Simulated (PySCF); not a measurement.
## Run report: SiBr$_{2}$, excited-state calculation

SiBr$_{2}$, computed with TDDFT (BLYP)/def2-SVP, RKS (PySCF 2.14.0).

The geometry comes from this level: PBE0-D4/def2-TZVP.

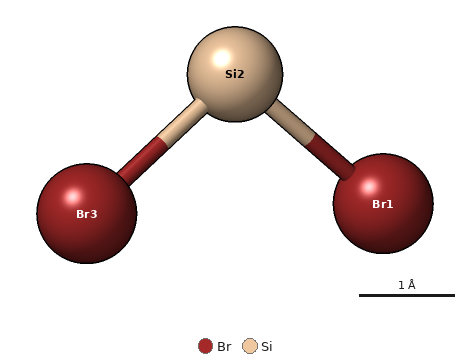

Fig. 1: The structure (ball-and-stick view, seen at a tilt; atoms are numbered from 1 in the order of the input).

## Input file (run.py)
```python
# Br[Si]Br
from pyscf import gto, dft, tdscf

molecule = gto.Mole()
molecule.atom = '''
Br     1.842672     2.536201     1.267817
Si    -1.455089     0.728867    -0.711293
Br    -0.408181    -3.387523    -0.581658
'''
molecule.spin = 0
molecule.unit = 'bohr'
molecule.max_memory = 1860
molecule.basis = 'def2-svp'
molecule.verbose = 3
molecule.build()

mf = dft.RKS(molecule, xc='blyp')
mf.grids.level = 0
mf.conv_tol = 1e-10
mf.kernel()
if not mf.converged:
    mf = mf.newton().run(mf.mo_coeff, mf.mo_occ)

energy = mf.e_tot
print('Final energy', energy)

td = mf.TDDFT()
td.nstates = 3
td.kernel()
td.analyze()
roots = td.e * 27.211386
osc = td.oscillator_strength()
print('state   eV      nm      f')
for i, (w, f) in enumerate(zip(roots, osc), 1):
    print('%3d %9.4f %8.1f %9.5f' % (i, w, 1239.842 / w, f))
```

Hardware: 1 thread of Arm Neoverse V2, 24 GiB of memory available, shared host.

Run as:
```bash
OMP_NUM_THREADS=1 python run.py
```

## Log
```
converged SCF energy = -5437.16227743366
Final energy -5437.162277433656
Excitation energies (eV)
[3.18690567 3.36265007 4.3369081 ]

** Singlet excitation energies and oscillator strengths **
state   eV      nm      f
  1    3.1869    389.0   0.01243
  2    3.3627    368.7   0.00000
  3    4.3369    285.9   0.04331
```

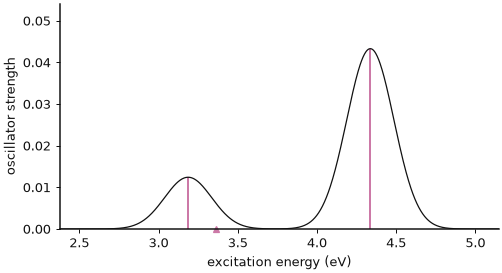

Fig. 2: Computed excitations as sticks (degenerate states added up, dark ones marked on the axis), with a Gaussian envelope of 0.35 eV full width at half maximum, scaled to the tallest. Of the 3 states the lowest lies at 3.19 eV (f = 0.012); the strongest line is at 4.34 eV, or 286 nm (f = 0.043).

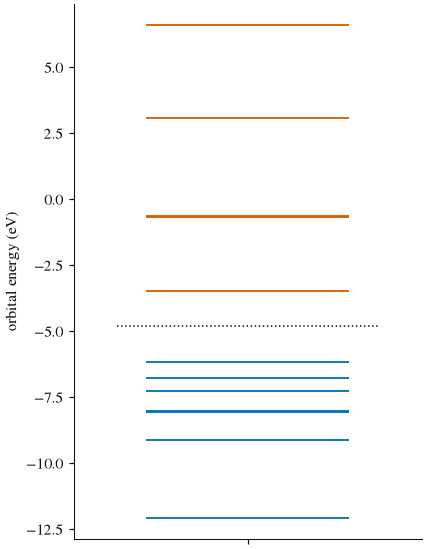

Fig. 3: Orbital energies near the frontier; the dotted line parts filled from empty levels, and levels within 0.02 eV of each other stand side by side. Highest filled −6.17 eV, lowest empty −3.49 eV, 2.68 eV apart.

## Key numbers

| quantity | value |
| --- | --- |
| outcome | converged |
| total energy | −5437.162277 hartree |
| basis functions | 82 |
| HOMO | −6.17 eV |
| LUMO | −3.49 eV |
| dipole moment | 0.66 D |
| lowest excitation | 3.19 eV |
| wall time | 3.9 s |
| peak memory | 0.19 GiB |
